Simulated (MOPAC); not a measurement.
## CH8AsNSi: frequency calculation (part 1 of 4)

The run: frequency calculation of CH8AsNSi, SMILES N[SiH2]C[AsH2]. Method and program: PM7, closed shell, dispersion built in (MOPAC 23.2.5).

The geometry was optimised with PM7.

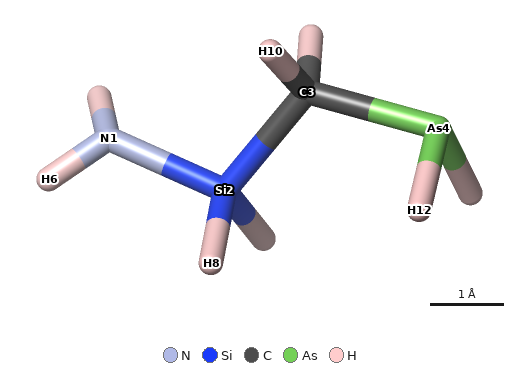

The input geometry (stick view, seen at a tilt; atoms are numbered from 1 in the order of the input). Bond lengths as drawn: As–C 1.96 Å, As–H 1.52 Å, C–H 1.13 Å, C–Si 1.85 Å, H–N 1.01 Å, H–Si 1.46 Å and N–Si 1.79 Å.

**The input (run.mop)**
```
PM7 THERMO ISOTOPE FORCE AUX(PRECISION=6) THREADS=1
PM7 frequencies
N[SiH2]C[AsH2]
N     -0.955451 1     1.977189 1     0.196279 1
Si    -0.768272 1     0.217200 1    -0.061800 1
C      1.035226 1    -0.180435 1     0.072726 1
As     1.549352 1    -2.073921 1    -0.022145 1
H     -0.658167 1     2.605741 1    -0.538427 1
H     -1.812307 1     2.325257 1     0.603881 1
H     -1.276104 1    -0.198748 1    -1.367117 1
H     -1.562621 1    -0.434242 1     0.972992 1
H      1.593019 1     0.397842 1    -0.716120 1
H      1.408645 1     0.261410 1     1.042664 1
H      0.801364 1    -2.544272 1    -1.261354 1
H      0.597467 1    -2.711092 1     0.980227 1
```

Launched with:
```bash
mopac run.mop
```

**The program's output**
```
MOPAC v23.2.5
PM7 CALCULATION RESULTS

 *  PM7        - The PM7 Hamiltonian to be used
 *  FORCE      - FORCE CALCULATION SPECIFIED
 *  THREADS=1  - MULTI-THREADING NOT USED
 *  AUX        - OUTPUT AUXILIARY INFORMATION
 *  ISOTOPE    - SAVE THE FORCE MATRIX FOR USE LATER
 *  THERMO     - THERMODYNAMIC QUANTITIES TO BE CALCULATED
PM7 THERMO ISOTOPE FORCE AUX(PRECISION=6) THREADS=1
 PM7 frequencies
 N[SiH2]C[AsH2]
   ATOM   CHEMICAL          X               Y               Z
  NUMBER   SYMBOL      (ANGSTROMS)     (ANGSTROMS)     (ANGSTROMS)

     1       N         -0.95545100  *   1.97718900  *   0.19627900  *
     2      Si         -0.76827200  *   0.21720000  *  -0.06180000  *
     3       C          1.03522600  *  -0.18043500  *   0.07272600  *
     4      As          1.54935200  *  -2.07392100  *  -0.02214500  *
     5       H         -0.65816700  *   2.60574100  *  -0.53842700  *
     6       H         -1.81230700  *   2.32525700  *   0.60388100  *
     7       H         -1.27610400  *  -0.19874800  *  -1.36711700  *
     8       H         -1.56262100  *  -0.43424200  *   0.97299200  *
     9       H          1.59301900  *   0.39784200  *  -0.71612000  *
    10       H          1.40864500  *   0.26141000  *   1.04266400  *
    11       H          0.80136400  *  -2.54427200  *  -1.26135400  *
    12       H          0.59746700  *  -2.71109200  *   0.98022700  *

          CARTESIAN COORDINATES

    NO.       ATOM           X           Y           Z

     1         N         -0.9555      1.9772      0.1963
     2        Si         -0.7683      0.2172     -0.0618
     3         C          1.0352     -0.1804      0.0727
     4        As          1.5494     -2.0739     -0.0221
     5         H         -0.6582      2.6057     -0.5384
     6         H         -1.8123      2.3253      0.6039
     7         H         -1.2761     -0.1987     -1.3671
     8         H         -1.5626     -0.4342      0.9730
     9         H          1.5930      0.3978     -0.7161
    10         H          1.4086      0.2614      1.0427
    11         H          0.8014     -2.5443     -1.2614
    12         H          0.5975     -2.7111      0.9802

           Empirical Formula: C H8 N Si As  =    12 atoms

      MOLECULAR POINT GROUP   :   C1

      RHF CALCULATION, NO. OF DOUBLY OCCUPIED LEVELS = 13

          HEAT OF FORMATION =     -19.190931 KCALS/MOLE

          CARTESIAN COORDINATE DERIVATIVES

   NUMBER  ATOM         X            Y            Z

     1       N     -0.007893     0.017836     0.012504
     2      Si     -0.004386    -0.000071     0.009872
     3       C      0.007182    -0.004451     0.002110
     4      As      0.005519    -0.012030    -0.001428
     5       H      0.009663    -0.003342    -0.011777
     6       H      0.003806    -0.017014    -0.002694
     7       H     -0.006940     0.007192     0.009635
     8       H      0.003245    -0.003366    -0.010195
     9       H      0.004738    -0.006179    -0.016217
    10       H     -0.011192     0.013492     0.010507
    11       H     -0.006402     0.010915     0.008961
    12       H      0.002657    -0.002983    -0.011280

 DIPOLE           X         Y         Z       TOTAL
 POINT-CHG.     0.986    -1.276    -0.352     1.651
 HYBRID        -1.486    -0.252    -0.449     1.573
 SUM           -0.500    -1.528    -0.801     1.796

          GRADIENT NORM =   0.05389

          TIME FOR SCF CALCULATION =    0.02

          TIME FOR DERIVATIVES     =    0.01

          MOLECULAR WEIGHT =  137.09

          ROTATIONAL CONSTANTS IN CM(-1)

          A =    0.49120542   B =    0.03762094   C =    0.03613396

           PRINCIPAL MOMENTS OF INERTIA IN UNITS OF 10**(-40)*GRAM-CM**2

          A =       56.9879   B =      744.0737   C =      774.6937

          ORIENTATION OF MOLECULE IN FORCE CALCULATION

    NO.       ATOM         X         Y         Z

     1          N      -3.0351   -1.3373   -0.0794
     2         Si      -1.2464   -1.3373   -0.0794
     3          C      -0.6858    0.4275   -0.0794
     4         As       1.2448    0.7591    0.0664
     5          H      -3.5164   -1.0782   -0.9306
     6          H      -3.5260   -2.1043    0.3589
     7          H      -0.7019   -2.0350   -1.2420
     8          H      -0.8378   -2.0532    1.1234
     9          H      -1.0827    0.9332   -1.0039
    10          H      -1.2215    0.9537    0.7642
    11          H       1.8082   -0.1728   -0.9969
    12          H       1.6275   -0.1153    1.2521

    FIRST DERIVATIVES WILL BE USED IN THE CALCULATION OF SECOND DERIVATIVES

          ESTIMATED TIME TO COMPLETE CALCULATION =        1.69 SECONDS

    FOR POINT-GROUP C1   THERE ARE   1 UNIQUE SYMMETRY FUNCTIONS.

 STEP:   1 TIME =     0.02 SECS, INTEGRAL =      0.02 TIME LEFT: 172799.96
 STEP:   2 TIME =     0.02 SECS, INTEGRAL =      0.03 TIME LEFT: 172799.95
 STEP:   3 TIME =     0.02 SECS, INTEGRAL =      0.05 TIME LEFT: 172799.93
 STEP:   4 TIME =     0.01 SECS, INTEGRAL =      0.05 TIME LEFT: 172799.92
 STEP:   5 TIME =     0.01 SECS, INTEGRAL =      0.06 TIME LEFT: 172799.91
 STEP:   6 TIME =     0.01 SECS, INTEGRAL =      0.07 TIME LEFT: 172799.91
 STEP:   7 TIME =     0.01 SECS, INTEGRAL =      0.08 TIME LEFT: 172799.90
 STEP:   8 TIME =     0.02 SECS, INTEGRAL =      0.09 TIME LEFT: 172799.88
 STEP:   9 TIME =     0.02 SECS, INTEGRAL =      0.11 TIME LEFT: 172799.87
 STEP:  10 TIME =     0.02 SECS, INTEGRAL =      0.13 TIME LEFT: 172799.84
 STEP:  11 TIME =     0.02 SECS, INTEGRAL =      0.15 TIME LEFT: 172799.83
 STEP:  12 TIME =     0.02 SECS, INTEGRAL =      0.16 TIME LEFT: 172799.81
 STEP:  13 TIME =     0.02 SECS, INTEGRAL =      0.18 TIME LEFT: 172799.80
 STEP:  14 TIME =     0.01 SECS, INTEGRAL =      0.19 TIME LEFT: 172799.79
 STEP:  15 TIME =     0.02 SECS, INTEGRAL =      0.20 TIME LEFT: 172799.77
 STEP:  16 TIME =     0.02 SECS, INTEGRAL =      0.22 TIME LEFT: 172799.76
 STEP:  17 TIME =     0.02 SECS, INTEGRAL =      0.23 TIME LEFT: 172799.74
 STEP:  18 TIME =     0.01 SECS, INTEGRAL =      0.24 TIME LEFT: 172799.73
 STEP:  19 TIME =     0.01 SECS, INTEGRAL =      0.25 TIME LEFT: 172799.73
 STEP:  20 TIME =     0.02 SECS, INTEGRAL =      0.27 TIME LEFT: 172799.71
 STEP:  21 TIME =     0.02 SECS, INTEGRAL =      0.28 TIME LEFT: 172799.70
 STEP:  22 TIME =     0.02 SECS, INTEGRAL =      0.30 TIME LEFT: 172799.68
 STEP:  23 TIME =     0.01 SECS, INTEGRAL =      0.30 TIME LEFT: 172799.67
 STEP:  24 TIME =     0.02 SECS, INTEGRAL =      0.32 TIME LEFT: 172799.66
 STEP:  25 TIME =     0.02 SECS, INTEGRAL =      0.34 TIME LEFT: 172799.64
 STEP:  26 TIME =     0.02 SECS, INTEGRAL =      0.35 TIME LEFT: 172799.62
 STEP:  27 TIME =     0.02 SECS, INTEGRAL =      0.37 TIME LEFT: 172799.61
 STEP:  28 TIME =     0.02 SECS, INTEGRAL =      0.38 TIME LEFT: 172799.59
 STEP:  29 TIME =     0.01 SECS, INTEGRAL =      0.39 TIME LEFT: 172799.59
 STEP:  30 TIME =     0.01 SECS, INTEGRAL =      0.40 TIME LEFT: 172799.58
 STEP:  31 TIME =     0.02 SECS, INTEGRAL =      0.42 TIME LEFT: 172799.55
 STEP:  32 TIME =     0.02 SECS, INTEGRAL =      0.44 TIME LEFT: 172799.54
 STEP:  33 TIME =     0.02 SECS, INTEGRAL =      0.45 TIME LEFT: 172799.52
 STEP:  34 TIME =     0.02 SECS, INTEGRAL =      0.47 TIME LEFT: 172799.51
 STEP:  35 TIME =     0.02 SECS, INTEGRAL =      0.48 TIME LEFT: 172799.49
 STEP:  36 TIME =     0.02 SECS, INTEGRAL =      0.50 TIME LEFT: 172799.48

(To convert to Hartree/Bohr^2, multiply by (10^(-21) x N x a0^2)/(4.184 x 627.51) =  0.0642)

           FORCE MATRIX IN MILLIDYNES/ANGSTROM

                  N  1      Si  2       C  3      As  4       H  5       H  6
 ------------------------------------------------------------------------------
     N    1   9.236812
    Si    2   3.203019   9.086197
     C    3   0.409714   2.057157   8.093784
    As    4   0.027847   0.386019   1.369582   4.752900
     H    5   3.858011   0.600627   0.043862   0.009492   4.416955
     H    6   3.857135   0.586929   0.051326   0.009109   0.676800   4.419171
     H    7   0.301072   2.843775   0.227984   0.039702   0.030536   0.016269
     H    8   0.273231   2.891120   0.197224   0.045452   0.033352   0.020859
     H    9   0.042526   0.507646   3.270512   0.450079   0.015323   0.005807
     H   10   0.049623   0.517093   3.245122   0.450789   0.010505   0.008746
     H   11   0.006362   0.039082   0.288211   2.238416   0.001599   0.001759
     H   12   0.007233   0.039131   0.287279   2.237844   0.001990   0.002097

                  H  7       H  8       H  9       H 10       H 11       H 12
 ------------------------------------------------------------------------------
     H    7   3.070347
     H    8   0.159764   3.101812
     H    9   0.012959   0.024965   3.935298
     H   10   0.026789   0.011507   0.431528   3.911511
     H   11   0.004020   0.002099   0.011222   0.047053   2.425726
     H   12   0.002310   0.003834   0.047965   0.011852   0.296625   2.425690

          HEAT OF FORMATION =     -19.190931 KCALS/MOLE

          ZERO POINT ENERGY      49.756 KCAL/MOL

           NORMAL COORDINATE ANALYSIS (Total motion = 1 Angstrom)

   Root No.       1         2         3         4         5         6         7         8

                 1 A       2 A       3 A       4 A       5 A       6 A       7 A       8 A

                  59.7      96.6     114.0     165.7     220.2     527.9     536.3     561.6

           1    0.0024    0.0006    0.0047    0.0214    0.0871   -0.0124    0.0013    0.0400
           2    0.0028   -0.0006    0.0221   -0.0663    0.1147   -0.0013   -0.0000   -0.0400
           3    0.0620   -0.0144    0.0142    0.0038   -0.0034    0.0036    0.0122   -0.0256
           4    0.0024    0.0010    0.0070    0.0201    0.0828    0.0016   -0.0001   -0.0178
           5   -0.0001   -0.0009   -0.0145    0.0630   -0.0054    0.0336    0.0040    0.0023
           6   -0.0344    0.0011    0.0097    0.0073    0.0008    0.0042   -0.0256    0.0010
           7    0.0033   -0.0042    0.0004   -0.0290   -0.0109    0.1119    0.0104    0.0294
           8   -0.0004    0.0002   -0.0152    0.0753    0.0124   -0.0411   -0.0068    0.0070
           9   -0.0567    0.0470   -0.0209   -0.0121    0.0118    0.0088   -0.0023    0.0086
          10   -0.0016    0.0005   -0.0041   -0.0077   -0.0470   -0.0226   -0.0021   -0.0053
          11   -0.0006   -0.0001    0.0024   -0.0242   -0.0239   -0.0048   -0.0005   -0.0011
          12    0.0092   -0.0101    0.0009   -0.0002   -0.0030   -0.0019    0.0007   -0.0007
          13   -0.0436    0.0122    0.0246    0.0073    0.1130    0.0096   -0.0487   -0.1054
          14    0.0206    0.0736    0.3154    0.0007    0.0186   -0.0766    0.0080    0.2262
          15    0.0935    0.0012    0.0898    0.0316   -0.0480   -0.0363    0.0451    0.1588
          16    0.0259   -0.0028   -0.0047    0.0842    0.0182    0.0610    0.0326   -0.0932
          17   -0.0068   -0.0432   -0.1377   -0.1680    0.2308   -0.0910   -0.0129    0.1721
          18    0.0721   -0.0921   -0.2722   -0.1017    0.1200   -0.0571    0.0286    0.1553
          19   -0.0531    0.0106    0.0170    0.0604    0.0595   -0.0532    0.0879    0.0996
          20    0.0095    0.0262   -0.0390    0.0711   -0.0061    0.0343   -0.1948    0.0619
          21   -0.0659   -0.0111    0.0278    0.0192   -0.0083   -0.0239    0.1403    0.0159
          22    0.0588   -0.0067   -0.0128    0.0423    0.0678   -0.0072   -0.0901   -0.0402
          23   -0.0122   -0.0302   -0.0129    0.0884   -0.0148   -0.0211    0.1961   -0.0148
          24   -0.0604   -0.0138    0.0178    0.0166   -0.0005   -0.0248    0.1264    0.0001
          25    0.0380   -0.0333    0.0135   -0.0095   -0.0484    0.1192   -0.0375    0.0565
          26   -0.0179    0.0310   -0.0333    0.0756    0.0141   -0.0365    0.0921   -0.0264
          27   -0.0805    0.0759   -0.0362   -0.0173    0.0268   -0.0104    0.0769   -0.0257
          28   -0.0259    0.0203   -0.0119   -0.0213   -0.0304    0.1063    0.0457    0.0235
          29    0.0163   -0.0299   -0.0016    0.0946   -0.0176   -0.0060   -0.0983    0.0465
          30   -0.0850    0.0808   -0.0358   -0.0227    0.0215    0.0021    0.0873   -0.0232
          31    0.0517    0.0142    0.0033   -0.0497   -0.0437    0.1169    0.0424    0.0041
          32   -0.0870   -0.1922    0.0535   -0.0367   -0.0236    0.0614    0.0171    0.0034
          33    0.1134    0.1664   -0.0403   -0.0123   -0.0028    0.0147    0.0106   -0.0005
          34   -0.0716   -0.0403    0.0094   -0.0505   -0.0332    0.1211   -0.0163    0.0420
          35    0.0899    0.2002   -0.0434   -0.0551   -0.0166    0.0623   -0.0032    0.0194
          36    0.0988    0.1517   -0.0371   -0.0086   -0.0008    0.0006    0.0047   -0.0022

   Root No.       9        10        11        12        13        14        15        16

                 9 A      10 A      11 A      12 A      13 A      14 A      15 A      16 A

                 649.4     718.2     734.8     786.9     827.6     836.5     842.7     863.9

           1    0.0043   -0.0004   -0.0223   -0.0162   -0.0155   -0.0188   -0.0074    0.1363
           2   -0.0077   -0.0113    0.0059    0.0054    0.0033    0.0096    0.0004    0.0228
           3   -0.0076   -0.0079    0.0114    0.0072    0.0024    0.0086    0.0028    0.0225
           4   -0.0035   -0.0038    0.0026    0.0009    0.0055   -0.0128    0.0088   -0.0849
           5   -0.0009   -0.0129   -0.0417   -0.0214   -0.0078   -0.0013   -0.0075   -0.0165
           6    0.0142    0.0039   -0.0046   -0.0032   -0.0100    0.0011    0.0070   -0.0063
           7    0.0066    0.0215    0.0647   -0.0247    0.0042    0.0148    0.0045    0.0009
           8    0.0042    0.0264    0.0888    0.0439   -0.0127   -0.0117   -0.0115    0.0074
           9   -0.0237   -0.0099    0.0084    0.0012    0.0473   -0.0198   -0.0422    0.0051
          10   -0.0005   -0.0023   -0.0048   -0.0011    0.0001   -0.0008   -0.0000    0.0002
          11   -0.0002    0.0000    0.0022   -0.0063    0.0007    0.0008    0.0004    0.0006
          12   -0.0019    0.0022   -0.0014   -0.0004   -0.0034    0.0013    0.0029   -0.0004
          13    0.0212    0.0508   -0.0116    0.0142   -0.0066    0.0249   -0.0071    0.2212
          14    0.0298    0.0441   -0.0472   -0.0133    0.0057   -0.0264    0.0004   -0.1046
          15   -0.0051   -0.0218   -0.0140   -0.0192   -0.0024   -0.0340    0.0038   -0.0934
          16   -0.0401   -0.0787    0.0106   -0.0313   -0.0225   -0.0388   -0.0057    0.1812
          17    0.0317    0.0416   -0.0407    0.0012    0.0008    0.0013   -0.0011   -0.0924
          18    0.0026   -0.0173   -0.0205   -0.0146   -0.0116   -0.0234    0.0009   -0.0790
          19   -0.0553   -0.1850    0.0678    0.0897    0.0266    0.3231    0.0176    0.0091
          20    0.0398   -0.0754   -0.0122    0.0570    0.1182    0.0901    0.2559    0.0874
          21   -0.0366   -0.0423    0.0120   -0.0065   -0.0705    0.0991   -0.1422   -0.0250
          22    0.0653    0.2007   -0.1427    0.0196    0.0783    0.2531   -0.1553   -0.0314
          23   -0.0231    0.1387   -0.0954    0.0331    0.2351    0.0014    0.0993    0.0852
          24   -0.0247    0.0218    0.0127    0.0217    0.1066   -0.0871    0.1214    0.0366
          25   -0.1009    0.0323    0.0642    0.0039    0.0680   -0.0124   -0.0682    0.0411
          26    0.0613    0.0851    0.0658    0.0596   -0.1246    0.0276    0.0641    0.0108
          27    0.0630    0.0231    0.0009    0.0032   -0.0524    0.0173    0.0395   -0.0062
          28    0.1031    0.0159    0.0634   -0.0104   -0.0515    0.0412    0.0562    0.0162
          29   -0.0462   -0.0235    0.1067    0.0753    0.0773   -0.0567   -0.0950    0.0232
          30    0.0788    0.0194   -0.0134   -0.0184   -0.0556    0.0309    0.0533   -0.0020
          31    0.1997   -0.0967   -0.0843    0.2543    0.0527   -0.0873   -0.0977    0.0128
          32    0.0842   -0.0425   -0.0467    0.1314    0.0210   -0.0456   -0.0438    0.0026
          33    0.0426   -0.0183   -0.0052    0.0332    0.0139   -0.0129   -0.0201    0.0064
          34   -0.1993    0.0814   -0.1468    0.2345   -0.1416   -0.0048    0.0649   -0.0047
          35   -0.0804    0.0318   -0.0727    0.1216   -0.0632   -0.0096    0.0276   -0.0059
          36    0.0142   -0.0071   -0.0019    0.0028    0.0074   -0.0050   -0.0054   -0.0032

   Root No.      17        18        19        20        21        22        23        24

                17 A      18 A      19 A      20 A      21 A      22 A      23 A      24 A

                 923.6     935.3     972.3    1148.5    1236.6    1607.1    1985.5    2051.7

           1   -0.0012    0.0009   -0.0023   -0.0014   -0.0021   -0.0500    0.0000    0.0001
           2   -0.0055    0.0004   -0.0289    0.0042    0.0014   -0.0134   -0.0000    0.0000
           3    0.0050   -0.0002    0.0398   -0.0035   -0.0006   -0.0108   -0.0001   -0.0000
           4    0.0008   -0.0014    0.0044    0.0070    0.0027   -0.0003   -0.0000   -0.0003
           5    0.0030   -0.0002    0.0141   -0.0034   -0.0004   -0.0018   -0.0000   -0.0004
           6    0.0068   -0.0002   -0.0165    0.0012    0.0004   -0.0015    0.0001   -0.0000
           7    0.0000    0.0038   -0.0010   -0.0500   -0.0394    0.0009    0.0002   -0.0016
           8   -0.0031    0.0016   -0.0093   -0.0546    0.0421    0.0009   -0.0001    0.0018
           9    0.0047   -0.0002    0.0047   -0.0022   -0.0039    0.0003   -0.0024   -0.0002
          10    0.0004    0.0039   -0.0001   -0.0010   -0.0009   -0.0000    0.0008   -0.0037
          11   -0.0000   -0.0091    0.0004    0.0024   -0.0004   -0.0000   -0.0003    0.0067
          12   -0.0037    0.0007    0.0003   -0.0001   -0.0000   -0.0000   -0.0092   -0.0005
          13    0.0406   -0.0013    0.2800   -0.0181   -0.0027    0.3457   -0.0004   -0.0005
          14    0.0049   -0.0010    0.0232   -0.0010   -0.0045    0.2767    0.0000   -0.0002
          15   -0.0180    0.0005   -0.1255    0.0085   -0.0020   -0.1117    0.0001   -0.0000
          16   -0.0459    0.0039   -0.2774    0.0228    0.0045    0.3406    0.0001   -0.0002
          17    0.0221   -0.0021    0.1126   -0.0003   -0.0012   -0.0479    0.0002    0.0001
          18   -0.0037   -0.0002   -0.0612    0.0137    0.0027    0.2998    0.0001   -0.0000
          19    0.0188    0.0023    0.0293   -0.0018   -0.0075    0.0128    0.0004   -0.0006
          20    0.0394   -0.0017   -0.0266   -0.0010   -0.0075    0.0026    0.0000    0.0003
          21   -0.0059    0.0024    0.0203   -0.0055    0.0006    0.0045   -0.0009   -0.0001
          22   -0.0378    0.0052   -0.1193    0.0037   -0.0044    0.0006   -0.0003   -0.0006
          23   -0.0384    0.0003   -0.0217   -0.0024   -0.0072    0.0031    0.0002    0.0003
          24   -0.0037   -0.0021    0.0053    0.0034   -0.0015   -0.0036   -0.0011   -0.0001
          25    0.2588   -0.0062   -0.0195    0.2787    0.2608   -0.0045   -0.0045   -0.0043
          26    0.2047   -0.0086   -0.0422    0.2663   -0.2336   -0.0037    0.0009   -0.0008
          27    0.0059   -0.0009   -0.0086    0.0312   -0.2635    0.0013   -0.0010   -0.0009
          28   -0.2510    0.0089    0.0511    0.2823    0.2204   -0.0041    0.0046   -0.0041
          29   -0.2067    0.0010    0.0506    0.2694   -0.2309   -0.0021   -0.0009   -0.0009
          30   -0.0265    0.0029    0.0011    0.0047    0.3099   -0.0019   -0.0003    0.0001
          31    0.0490   -0.1386   -0.0134   -0.0334    0.0100    0.0003   -0.2021    0.1871
          32    0.0284    0.3251   -0.0050   -0.0133    0.0037    0.0000    0.2914   -0.2652
          33    0.0048   -0.3155   -0.0034   -0.0096    0.0030   -0.0001    0.3372   -0.3644
          34   -0.0646   -0.1809   -0.0042   -0.0351    0.0108    0.0005    0.1441    0.1264
          35   -0.0228    0.3430   -0.0009   -0.0128    0.0037   -0.0002   -0.2718   -0.2470
          36    0.0069    0.2729    0.0015    0.0050   -0.0015    0.0003    0.3772    0.4046

   Root No.      25        26        27        28        29        30

                25 A      26 A      27 A      28 A      29 A      30 A

                2297.4    2310.6    2582.1    2660.0    2751.0    2801.2
```

Run time: the MOPAC run behind this (12 atoms in its input) took 0.62 s of wall time on one thread of Arm Neoverse N1. The host was shared with other jobs, which can slow a run.
